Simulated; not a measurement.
# States layer by layer in Na/Os(0001)

The density of states of Na/Os(0001), projected onto the atoms of each layer (PBE, 7 × 7 k-points in the plane). Symbols along the top name the layers, the dashed line is the Fermi level. The brightest or darkest 1 % of values share one colour.

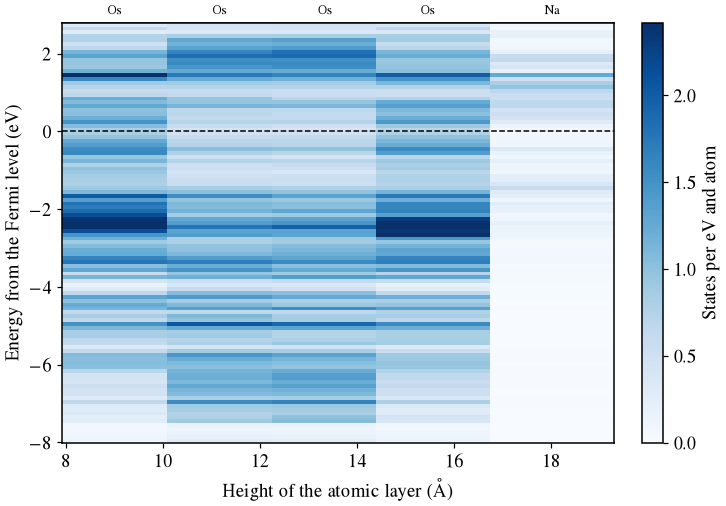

Within 1 eV of the Fermi level the Os layer at 9.0 Å has the most states, 1.11 per eV and atom, and the Na layer at 18.0 Å (one atom a cell, where full layers have four) the fewest, 0.29. There is one Na atom to 26.0 Å² of surface. Na sits on the upper face alone, at bridge sites; whether it would rather sit elsewhere isn't told here. The lower face is bare. Only some of the empty bands were computed, so the map stops below the last of them and may lack states near its top. Spin–orbit coupling is left out.

The run (relaxation of atoms and DOS, PBE, NaOs16, 17 atoms, k-mesh 7×7×1, cutoff 420 eV) took 7.1 min on 4 threads of Arm Neoverse V1, shared host.
